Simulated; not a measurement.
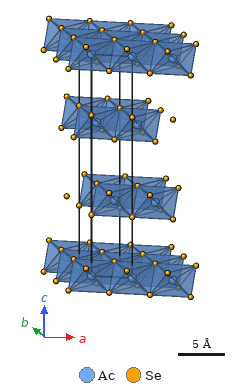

Starting structure of a crystal of AcSe2 (built on the CdCl2 type). The picture is a polyhedral view of the conventional cell (3 times the calculation's cell), repeated 2 × 2 × 1 with one cell outlined, seen slightly off an axis. Lengths and directions refer to the drawn axes.

All numbers below come from an electronic-structure code, DFT PBEsol, scalar-relativistic, plane waves, PAW.

Input
```yaml
crystal:
  lattice:
    - [2.3225076583, 1.3409004217, 8.4415075083]
    - [-2.3225076583, 1.3409004217, 8.4415075083]
    - [0.0, -2.6818008434, 8.4415075083]
  atoms:
    - { symbol: Ac, position: [0.0, 0.0, 0.0] }
    - { symbol: Se, position: [0.2750303549, 0.2750303549, 0.2750303549] }
    - { symbol: Se, position: [0.7249696451, 0.7249696451, 0.7249696451] }
basis:
  ecutwfc: 600
  ecutrho_ratio: 5
kpoints:
  mp_grid: { grid: [8, 8, 8] }
hamiltonian:
  xc: pbesol
scf:
  occupations: { method: gaussian, width: 0.05 }
output:
  forces: true
  stress: true
  eigenvalues: true
relax:
  f_tol: 0.01
  max_steps: 40
  cell: { stress_tol: 0.1, fix: [volume] }
```

Command:
```bash
dft run input.yaml --threads 4 --pin off --max-ram 8192MiB --backend cpu --events-out ev --progress --plain --runs-dir out
```

Where does the relaxation end?

Answer. The energy falls by 0.8 meV per atom in 2 accepted moves (3 points after the start). Largest force component: 0.072 eV/Å at the start, 0.007 eV/Å at the end. Pressure: −0.13 GPa at the start and 0.05 GPa at the end. At 1 point the geometry stayed and the basis and grid were re-selected for the new cell (energy shift of less than 0.05 meV per atom at most each time). The largest moves relative to the cell, 0.022 Å, are those of Se2 and Se3. Se2 goes along +c. Ac stays in place. The drawn cell changes at constant volume: a = b 4.645 → 4.659 Å (+0.3 %), c 25.325 → 25.176 Å (−0.6 %). Near-neighbour distances that change, for instance: Ac1–Se2 3.061 → 3.054 Å. The space group stays R-3m (No. 166).

Final geometry:

```
CELL_PARAMETERS angstrom
2.32935 1.34485 8.39200
-2.32935 1.34485 8.39200
0.00000 -2.68970 8.39200
ATOMIC_POSITIONS crystal
Ac 0.00000 0.00000 0.00000
Se 0.27590 0.27590 0.27590
Se 0.72410 0.72410 0.72410
```

Time and hardware: the PBEsol fixed-volume relaxation behind this (3 atoms in its input) took 29 s on 4 threads of Arm Neoverse V2. The host was shared, so the time is rough. The program was a development build.
